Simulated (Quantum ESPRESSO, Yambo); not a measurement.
# MoS2 (2H monolayer): G0W0 with Yambo, start to end, part 3 of 3

How does a plane-wave GW calculation on MoS2 (2H monolayer) run from the first input to the gap?

Quantum ESPRESSO 7.5 and Yambo 5.3.0; PBE and many-body steps on it, plane waves. Known limits of the many-body steps: not at the basis limit.

So far. Step 3 (Bands along the symmetry lines): The gap is 1.598 eV, as in the run before at this level. Step 4 (Empty states on the mesh, 6×6×1 mesh, 178 bands): On this mesh the gap is 1.598 eV.

## Step 6: Screening and self-energy, 6×6×1 mesh, 178 bands, screening to 129.3 eV

G0W0 replaces the xc potential by the self-energy, built once from these orbitals. Only a window of levels is corrected, while the sums run over the empty bands that the input names.

This step: G0W0 on PBE with spin-orbit coupling, plane waves, norm-conserving pseudopotentials.

gw3.in reads:

```
HF_and_locXC
gw0
dyson
ppa
em1d
rim_cut
rim_w
RandQpts= 3000000
RandGvec= 100 RL
CUTGeo= "slab z"
RandGvecW= 9 RL
EXXRLvcs= 72 Ry
VXCRLvcs= 288 Ry
Chimod= "HARTREE"
% BndsRnXp
 1 | 178 |
%
NGsBlkXp= 9.5 Ry
% LongDrXp
 1 | 1 | 0 |
%
% GbndRnge
 1 | 178 |
%
DysSolver= "n"
ExtendOut
PPAPntXp= 27.21138 eV
% QPkrange
 7 | 7 | 23 | 30 |
 1 | 1 | 23 | 30 |
%
```

Started as:

```
OMP_NUM_THREADS=1 mpirun -n 4 yambo -F gw3.in -J gw3 -C gw3 > gw3.log
```

Output:

```text
 Yambo, version 5.3.0

 [02] CORE Variables Setup
 =========================

  [... cell, symmetries and grids as in the set-up ...]

  [02.05] Energies & Occupations
  ==============================

  [X] === General ===
  [X] Electronic Temperature                        :  0.000000  0.000000 [eV K]
  [X] Bosonic    Temperature                        :  0.000000  0.000000 [eV K]
  [X] Finite Temperature mode                       : no
  [X] El. density                                   :  0.18495E+24 [cm-3]
  [X] Fermi Level                                   :  0.324314 [eV]

  [X] === Gaps and Widths ===
  [X] Conduction Band Min                           :  1.597816 [eV]
  [X] Valence Band Max                              :  0.000000 [eV]
  [X] Filled Bands                                  :  26
  [X] Empty Bands                                   :   27  178
  [X] Direct Gap                                    :  1.597816 [eV]
  [X] Direct Gap localized at k                     :   7
  [X] Indirect Gap                                  :  1.597816 [eV]
  [X] Indirect Gap between kpts                     :   7   7
  [X] Last valence band width                       :  1.013863 [eV]
  [X] 1st conduction band width                     :  1.055872 [eV]

 [03] Transferred momenta grid and indexing
 ==========================================

 IBZ Q-points                                      :   7
 BZ  Q-points                                      :   36

 K/Q-points units:
 rlu = crystal or reduced units; cc = cartesian coordinates; iku = interal k-units

 Q [1]          [rlu]:  0.000000  0.000000  0.000000
 Q [2]          [rlu]:  0.21255E-16  0.16667       0.0000
 Q [3]          [rlu]:  0.42510E-16  0.33333       0.0000
 Q [4]          [rlu]: -0.63764E-16 -0.50000       0.0000
 Q [5]          [rlu]:  0.166667  0.166667  0.000000
 Q [6]          [rlu]:  0.166667  0.333333  0.000000
 Q [7]          [rlu]:  0.333333  0.333333  0.000000

 [04] Coloumb potential Random Integration (RIM)
 ===============================================

 Performing RIM of v_slab

  [04.01] RIM initialization
  ==========================

  * Diagonal components only detected *

  8 x (sBL volume)        :  0.058105 [a.u.]
  sBZ random points       :  3000000
  Points outside the sBZ  :  24000829
  RL volume               :  0.261471 [a.u.]
  Integrated volume       :  0.261462 [a.u.]

  [04.02] RIM integrals
  =====================

  Gamma point sphere radius             :  0.047170 [a.u.]
  Points outside the sphere             :  2398884
  [Int_sBZ(q=0) 1/q^2]*(Vol_sBZ)^(-1/3) =:  7.613554
                                 should be <:  7.795600

  Summary of Coulomb integrals for non-metallic bands |Q|[au] RIM/Bare

  Q [1] 0.100000E-4 0.976648 * Q [2] 0.200893 1.066529
  Q [5] 0.347957 1.040626 * Q [3] 0.401786 1.032674
  Q [6] 0.531513 1.019833 * Q [4] 0.602679 1.015592
  Q [7] 0.695914 1.011635
  Non-periodic chartesian directions : none
  Optical renormalization            :  30.23562 [au]
  Polarizability dimension           : length

 [05] Coloumb potential CutOffslab
 =================================

 Cut directionsZ
 Slab Cutoff:Z
 Symmetry test passed : yes

 [06] Dipoles
 ============

  [06.01] Setup: observables and procedures
  =========================================

  [WARNING] [x,Vnl] slows the Dipoles computation. To neglect it rename the ns.kb_pp file

 [07] Dynamic Dielectric Matrix (PPA)
 ====================================

 [WR./gw3//ndb.pp]---------------------------------------------------------------
  Brillouin Zone Q/K grids (IBZ/BZ)                :    7   36    7   36
  RL vectors                                       :  12105 [WF]
  Coulomb cutoff potential                         : slab z
  Electronic Temperature                           :  0.000000 [K]
  Bosonic    Temperature                           :  0.000000 [K]
  PPA    diel. fun.  energies                      : Perdew, Burke & Ernzerhof(X)+Perdew, Burke & Ernzerhof(C)
  wavefunctions                                    : Perdew, Burke & Ernzerhof(X)+Perdew, Burke & Ernzerhof(C)
  Global Gauge                                     : length
  X matrix size                                    :   469
  X band range                                     :    1  178
  X e/h energy range                               : -1.000000 -1.000000 [eV]
  X Time ordering                                  : R
  X Hxc Kernel                                     : HARTREE
  X Drude frequency                                :  0.000000  0.000000
  X poles                                          :  100.0000 [o/o]
  RL vectors in the sum                            :  12105
  [r,Vnl] included                                 : yes
  Field direction                                  :  0.707107E-5  0.707107E-5   0.00000
  BZ energy Double Grid                            : no
  BZ energy DbGd points                            : 0
  BZ Q point size factor                           : -1.000000
  X Optical Averaged directions                    : none

 [08] Local Exchange-Correlation + Non-Local Fock
 ================================================

 [VXC] Plane waves :   78259
 [EXS] Plane waves :   9759

 QP @ state[ 1 ] K range:  1  1
 QP @ state[ 1 ] b range:  23  30
 QP @ state[ 2 ] K range:   7   7
 QP @ state[ 2 ] b range:  23  30

 [xc] Functional : Perdew, Burke & Ernzerhof(X)+Perdew, Burke & Ernzerhof(C)
 [xc] LIBXC used to calculate xc functional
  PP Number of Atomic Species                      :  2
  NLCC RL compoments                               :   78259
  PP Number of Atomic Species                      :  2
  NLCC RL compoments                               :   78259

 [xc] E_xc :  -12.42012 [Ha]
      E_xc :  -24.84023 [Ry]

  Local XC kind (lXC) : Perdew, Burke & Ernzerhof(X)+Perdew, Burke & Ernzerhof(C)
  Non-Local XC kind (nlXC) : Hartree-Fock

  Corrections @ K [1] :  [eV]
 <23|nlXC|23> = -17.77183  0.18382E-17 <23|lXC|23> = -16.05269  0.10142E-16
 <24|nlXC|24> = -17.77183 -0.23387E-17 <24|lXC|24> = -16.05269 -0.17402E-16
 <25|nlXC|25> = -16.32412 -0.16024E-16 <25|lXC|25> = -15.33909  0.37763E-15
 <26|nlXC|26> = -16.32412 -0.19605E-17 <26|lXC|26> = -15.33909  0.000000
 <27|nlXC|27> = -11.20521  0.37203E-18 <27|lXC|27> = -15.62992 -0.58544E-17
 <28|nlXC|28> = -11.20521  0.17369E-17 <28|lXC|28> = -15.62992 -0.25354E-16
 <29|nlXC|29> = -11.12454 -0.82520E-18 <29|lXC|29> = -15.59643  0.66050E-17
 <30|nlXC|30> = -11.12454  0.24325E-17 <30|lXC|30> = -15.59643  0.88277E-17

  Corrections @ K [7] :  [eV]
 <23|nlXC|23> = -17.64762  0.91778E-18 <23|lXC|23> = -14.51045 -0.37763E-15
 <24|nlXC|24> = -17.60049 -0.11563E-16 <24|lXC|24> = -14.47444  0.000000
 <25|nlXC|25> = -17.00612  0.13096E-16 <25|lXC|25> = -16.42927  0.47204E-16
 <26|nlXC|26> = -16.69673  0.19805E-17 <26|lXC|26> = -16.28231 -0.94408E-16
 <27|nlXC|27> = -13.48609 -0.36089E-17 <27|lXC|27> = -17.57603  0.000000
 <28|nlXC|28> = -13.40767  0.42826E-17 <28|lXC|28> = -17.56679 -0.47204E-16
 <29|nlXC|29> = -10.38391 -0.12683E-17 <29|lXC|29> = -15.33433  0.23602E-16
 <30|nlXC|30> = -10.42129 -0.27804E-17 <30|lXC|30> = -15.38259 -0.47204E-16

  [08.01] Hartree-Fock occupations report
  =======================================

  [Hartree-Fock] === General ===
  [Hartree-Fock] Electronic Temperature             :  0.000000  0.000000 [eV K]
  [Hartree-Fock] Bosonic    Temperature             :  0.000000  0.000000 [eV K]
  [Hartree-Fock] Finite Temperature mode            : no
  [Hartree-Fock] El. density                        :  0.18495E+24 [cm-3]
  [Hartree-Fock] Fermi Level                        :  0.324314 [eV]

  [Hartree-Fock] === Gaps and Widths ===
  [Hartree-Fock] Conduction Band Min                :  1.840337 [eV]
  [Hartree-Fock] Valence Band Max                   : -0.341001 [eV]
  [Hartree-Fock] Filled Bands                       :  26
  [Hartree-Fock] Empty Bands                        :   27  178
  [Hartree-Fock] Direct Gap                         :  2.575013 [eV]
  [Hartree-Fock] Direct Gap localized at k          :  2
  [Hartree-Fock] Indirect Gap                       :  2.181338 [eV]
  [Hartree-Fock] Indirect Gap between kpts          :   2   5
  [Hartree-Fock] Last valence band width            :  0.696505 [eV]
  [Hartree-Fock] 1st conduction band width          :  5.238058 [eV]

 [09] Dyson equation: Newton solver
 ==================================

  [09.01] RIM-W interpolation
  ===========================

  [WARNING] RIM-W works only for 2D semiconductors with slab cutoff
  Found compatible q grid: 2D
  q_min[ 1 ]:  0.16667      0.49467E-11   0.0000     [rlu]
   0.166667  0.083333  0.000000 [iku]
  q_min[ 2 ]:  0.21255E-16  0.16667       0.0000     [rlu]
   0.21255E-16  0.16667       0.0000     [iku]
  G-vectors :   9
  G-vectors loaded:   65
  Number of interpolated frequencies:  2

  Evaluating coefficients q = 0
  Evaluating coefficients q = 0

  [09.02] RIM-W integrals
  =======================

  8 x (sBL volume)        :  0.058105 [a.u.]
  sBZ random points       :  3000000
  Points outside the sBZ  :  24000829
  RL volume               :  0.261471 [a.u.]
  Integrated volume       :  0.261462 [a.u.]

  [09.03] RIM integrals
  =====================

  Comparison between head Wc = W - v averages: < Wc > [au] RIM-W/RIM

   < -Wc [Q = 1] > 0.421167E-1 0.605978E-4 * < -Wc [Q = 2] > 0.005295 0.005079
   < -Wc [Q = 3] > 0.914253E-3 0.895735E-3 * < -Wc [Q = 4] > 0.307909E-3 0.304607E-3
   < -Wc [Q = 5] > 0.001334 0.001300 * < -Wc [Q = 6] > 0.435429E-3 0.430374E-3
   < -Wc [Q = 7] > 0.207569E-3 0.206155E-3

  Comparison between head Wc = W - v averages: < Wc > [au] RIM-W/RIM

   < -Wc [G = 1,G`=0] > 0.421167E-1 0.605978E-4 * < -Wc [G = 2,G`=0] >-0.002932 0.000000
   < -Wc [G = 3,G`=0] >-0.002932 0.000000 * < -Wc [G = 4,G`=0] > 0.518229E-4  0.00000
   < -Wc [G = 5,G`=0] > 0.518229E-4  0.00000 * < -Wc [G = 6,G`=0] > 0.166626E-3  0.00000
   < -Wc [G = 7,G`=0] > 0.166626E-3  0.00000 * < -Wc [G = 8,G`=0] >-0.394941E-4  0.00000
   < -Wc [G = 9,G`=0] >-0.394941E-4  0.00000

 [10] G0W0 (W PPA)
 =================

 [  GW  ] Bands range     :    1  178
 [GW/PPA] G damping       :  0.100000 [eV]

 QP @ state[ 1 ] K range:  1  1
 QP @ state[ 1 ] b range:  23  30
 QP @ state[ 2 ] K range:   7   7
 QP @ state[ 2 ] b range:  23  30

  Sc/G bands                                       :    1  178
  Sc/G damping                                     :  0.100000 ev
  Sc bands terminator                              : no
  Sx RL components                                 :   9759

  QP @ state[ 1 ] K range                          :  1  1
  QP @ state[ 1 ] b range                          :  23  30
  QP @ state[ 2 ] K range                          :   7   7
  QP @ state[ 2 ] b range                          :  23  30
  GF energies kind                                 : Perdew, Burke & Ernzerhof(X)+Perdew, Burke & Ernzerhof(C)
  GF WF`s kind                                     : Perdew, Burke & Ernzerhof(X)+Perdew, Burke & Ernzerhof(C)
  Xs energies kind                                 : Perdew, Burke & Ernzerhof(X)+Perdew, Burke & Ernzerhof(C)
  Xs WF`s kind                                     : Perdew, Burke & Ernzerhof(X)+Perdew, Burke & Ernzerhof(C)

 [14] Game Over & Game summary
```

This step gave:

```yaml
g0w0_gap_on_the_points_computed: 2.526 eV
starting_gap_on_the_mesh: 1.598 eV
k_of_the_valence_top: 0.3333, 0.3333, 0
k_of_the_conduction_bottom: 0.3333, 0.3333, 0
least_direct_g0w0_gap_on_the_computed_points: 2.526 eV
z_at_the_valence_top: 0.7387
z_at_the_conduction_bottom: 0.7336
```

The gap on the mesh goes from 1.60 eV to 2.53 eV, a correction of +0.93 eV.

Limits: finite bands, cutoff and mesh. v1 is the top filled band, c1 the lowest empty one. The levels before and after the correction (eV, zero at the valence-band top of each column):

|  | conduction bottom | valence top |
| --- | --- | --- |
| Kohn-Sham | 1.60 | 0.00 |
| G0W0 | 2.53 | 0.00 |

|  | level | energy (eV) |
| --- | --- | --- |
| Kohn-Sham | (0.333 0.333 0) v4 | -2.215 |
| Kohn-Sham | (0.333 0.333 0) v3 | -2.191 |
| Kohn-Sham | (0.333 0.333 0) v2 | -0.148 |
| Kohn-Sham | (0.333 0.333 0) v1 | 0.000 |
| Kohn-Sham | (0.333 0.333 0) c1 | 1.598 |
| Kohn-Sham | (0.333 0.333 0) c2 | 1.601 |
| Kohn-Sham | (0.333 0.333 0) c3 | 2.986 |
| Kohn-Sham | (0.333 0.333 0) c4 | 3.017 |
| G0W0 | (0.333 0.333 0) v4 | -2.742 |
| G0W0 | (0.333 0.333 0) v3 | -2.722 |
| G0W0 | (0.333 0.333 0) v2 | -0.145 |
| G0W0 | (0.333 0.333 0) v1 | 0.000 |
| G0W0 | (0.333 0.333 0) c1 | 2.526 |
| G0W0 | (0.333 0.333 0) c2 | 2.532 |
| G0W0 | (0.333 0.333 0) c3 | 3.841 |
| G0W0 | (0.333 0.333 0) c4 | 3.876 |

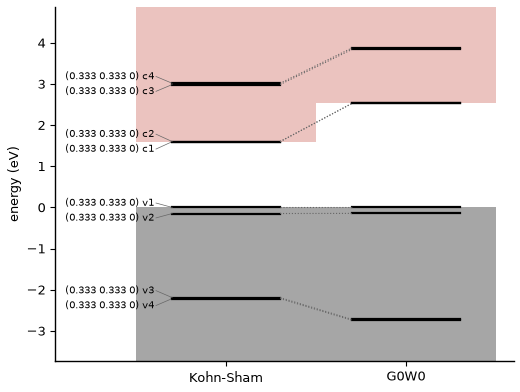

Levels before and after the correction. Shaded: valence and conduction bands.

## Step 7: Where the time went

Times are wall times on the hardware named with each run, good to a factor of about two.

| step | time | memory (GiB) |
| --- | --- | --- |
| ground state | 2.2 min | 1.0 |
| bands along the symmetry lines | 66 s | 0.63 |
| empty states on the mesh | 2.1 min | 1.5 |

## Step 8: Summary of results

```yaml
pbe_gap: 1.60 eV, direct
g0w0_gap_on_the_mesh: 2.53 eV
gw_settings: 6×6×1 mesh, 178 bands, screening to 129.3 eV, Godby-Needs plasmon pole
known_limits: not at the basis limit
```

**Reading.** G0W0 moves the gap on the mesh from 1.60 eV to 2.53 eV (+0.93 eV), with Z of 0.74 and 0.73 at the edges. Only 2 of the mesh's irreducible points were corrected, so a valley elsewhere could overtake. The dearest step here is «screening and self-energy». Against experiment, by G0W0@PBE: the gap of 2.53 eV lies +0.23 eV from the measured 2.3 eV (electronic, 77 K, on graphene, 2017); the direct gap of 2.53 eV lies +0.60 eV from the measured 1.93 eV (exciton, 79 K, on graphite (HOPG), 2014); the gap of 2.53 eV lies +0.20 eV from the measured 2.33 eV (electronic, 300 K, on hBN, 2019); the direct gap of 2.53 eV lies +0.68 eV from the measured 1.85 eV (exciton, 300 K, on SiO2/Si, 2019); the gap of 2.53 eV lies +0.13 eV from the measured 2.4 eV (electronic, on HOPG, 2021). An exciton line or allowed optical edge lies below the quasiparticle gap by the binding energy; a forbidden edge can push the onset above it. The computed sheet is free-standing; a substrate or cover screens it further and lowers both gap and binding, while the exciton line moves little. The calculation has static nuclei and no excitons; a measured gap holds zero-point and thermal motion, which mostly lowers it. Bands and cutoff are finite, so the gap is not at the basis limit. The miss can reach some tenths of an eV and take either sign; the mesh is an error of its own. In the G0W0 run levels were corrected at 2 k points alone, so a gap called «on the mesh» is the least over those, and an edge elsewhere would be missed.

[Paths, hosts, dates, memory and timing lines, banners, echoed tables and standing remarks are left out of the program output.]

[Logs are printed without paths, hosts, clocks, repeated set-up lines and the standing remarks that a program may print on its own settings, such as how far it seeks lower states.]

[Runs of the session that timed out or met a known fault of the program may be left out.]

[Hosts, paths, dates, database ids (printed as entryN), source tags and the programs' standing remarks are cut or masked in the printed files.]
